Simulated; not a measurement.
**CH$_{8}$BNOSi: density, localisation and related maps**

Input

```
crystal:
  periodic: [false, false, false]
  atoms:
    - { symbol: B, position_ang: [-1.2185, 2.2023, 0.8901] }
    - { symbol: "N", position_ang: [-1.4827, 0.7668, 0.5815] }
    - { symbol: Si, position_ang: [0.0198, 0.1231, -0.0971] }
    - { symbol: O, position_ang: [-0.061, -1.5581, -0.4073] }
    - { symbol: C, position_ang: [1.0779, -2.0696, -0.9363] }
    - { symbol: H, position_ang: [-0.4534, 2.6086, 1.6631] }
    - { symbol: H, position_ang: [-2.27423, 1.08846, -0.01147] }
    - { symbol: H, position_ang: [-1.6057, 0.3111, 1.4908] }
    - { symbol: H, position_ang: [0.3844, 0.8446, -1.2903] }
    - { symbol: H, position_ang: [1.1389, 0.3234, 0.9159] }
    - { symbol: H, position_ang: [1.3287, -1.5723, -1.8626] }
    - { symbol: H, position_ang: [0.9725, -3.1377, -1.107] }
    - { symbol: H, position_ang: [1.8557, -1.9324, -0.1978] }
basis:
  gaussian: { orbitals: "6-31G" }
hamiltonian:
  xc: pbe
  dispersion: d4
relax:
  f_tol: 0.02
  max_steps: 50
output:
  orbitals: {}
```

Run with:

```sh
dft run input.yaml --threads 1 --pin off --max-ram 2048MiB --backend cpu --events-out ev --progress --plain --runs-dir out
```

The fields are those of the relaxed geometry.

Computed with RKS PBE-D4/6-31G.

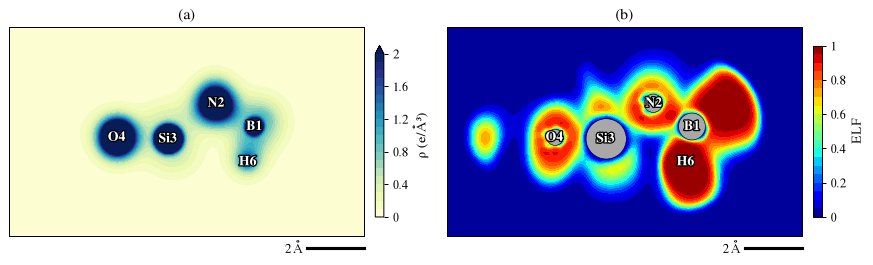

Figure 1. (a) electron density; (b) ELF on the plane of atoms N2, Si3 and O4. Grey discs cover the atomic cores in the ELF map.

Read the bonding off the picture.

Atoms in the plane: B, N, Si, O and H. B–N (1.58 Å): ρ is about 1.3 e/Å³ halfway; the ELF peaks at about 0.95 between the atoms (a polar covalent bond). Si–O (1.78 Å): the density is about 0.75 e/Å³ at the midpoint; the ELF peaks at about 0.85 between the atoms, as expected for a shared but strongly polarised pair. Si–N (2.05 Å): ρ is about 0.55 e/Å³ halfway, with its minimum of 0.47 e/Å³ about 0.8 Å from Si; the ELF peaks at about 0.90 in the valence shell of N, 0.7 Å from its nucleus, and is about 0.65 at the midpoint. B–H (1.24 Å): ρ is about 1.1 e/Å³ halfway; the ELF climbs to about 1 towards the hydrogen, as it does in any bond to H: a covalent bond by its length. The ELF also peaks beside O4, away from the bonds: lone-pair regions.

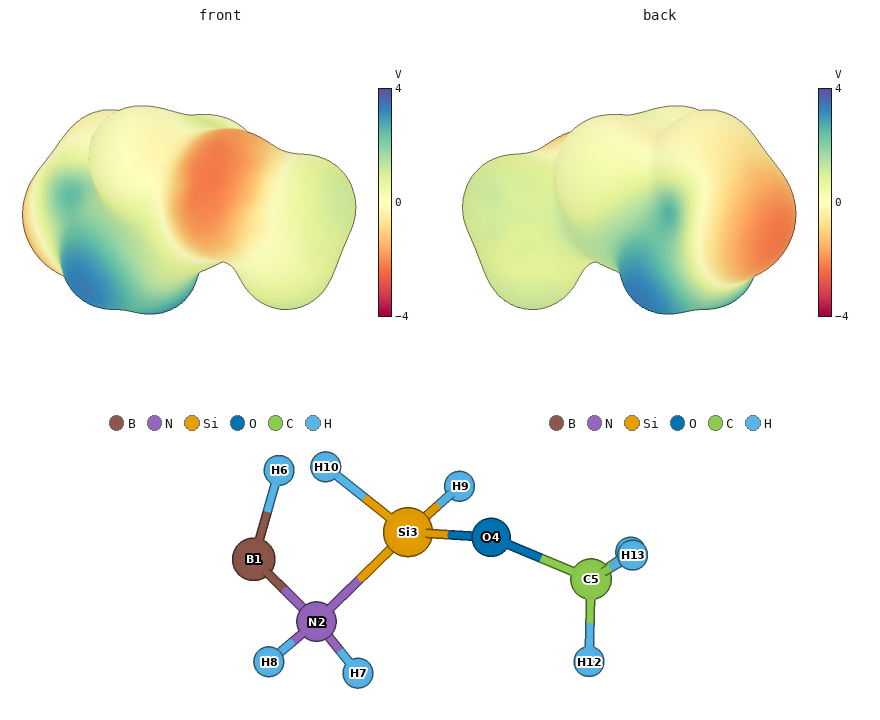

Figure 2. The molecular electrostatic potential painted on the density surface at 0.004 e/bohr³, seen from the front and from behind; the colour scale runs from red (negative) to blue (positive). The bare structure is drawn below in the same view.

Which sites attract a positive test charge, and which a negative one?

A positive charge is drawn to the negative regions and a negative charge to the positive ones. The most negative region (about −2.2 V, or −51 kcal/mol for a unit charge) lies over O4, the most positive (about +3.3 V, or +76 kcal/mol for a unit charge) over H7 and H8. O4 is a likely acceptor of a hydrogen bond.

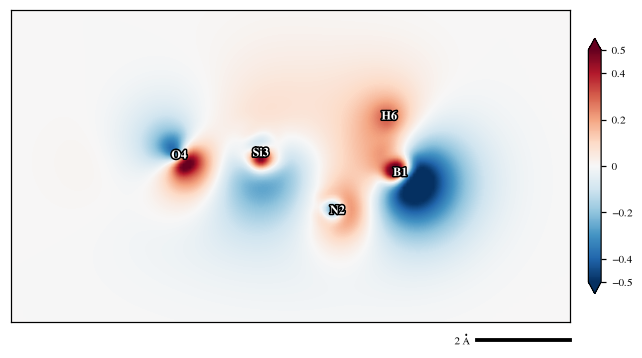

Figure 3. The HOMO on the plane of atoms B1, N2 and Si3 (values in Å⁻³ᐟ²; the overall sign is arbitrary).

What is the character of this orbital?

Its weight (Hirshfeld) is mainly on B1 (about 60 %), Si3 (about 15 %), O4 (about 10 %) and N2 (about 5 %). Its energy is −3.50 eV.

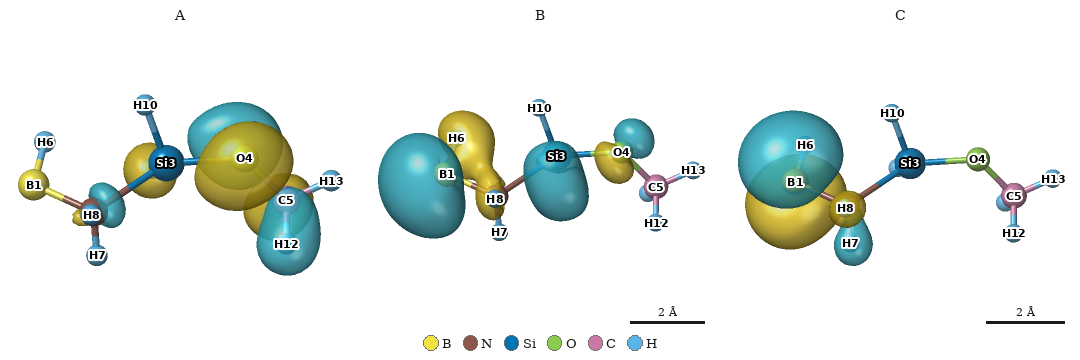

Figure 4. Three frontier orbitals at ±0.1 Å⁻³ᐟ² (yellow and cyan are the two phases), in no order.

Order the three orbitals by energy and name them.

A is the HOMO−1 (−6.19 eV). Its weight (Hirshfeld) is mainly on O4 (about 65 %) and C5 (about 10 %). B is the HOMO (−3.50 eV). By Hirshfeld shares it lies mainly on B1 (about 60 %), Si3 (about 15 %), O4 (about 10 %) and N2 (about 5 %). C is the LUMO (−2.18 eV). Its weight (Hirshfeld) is mainly on B1 (about 80 %) and H6 (about 5 %).

What is the HOMO–LUMO gap?

1.32 eV between the orbital energies.

Cost: the PBE-D4/6-31G relaxation behind this (13 atoms in its input) took 72 s (wall time) on one thread of Intel Xeon 6975P-C (Granite Rapids), with a peak memory of 0.21 GiB. The host was shared, so the time is rough. The program was a development build.
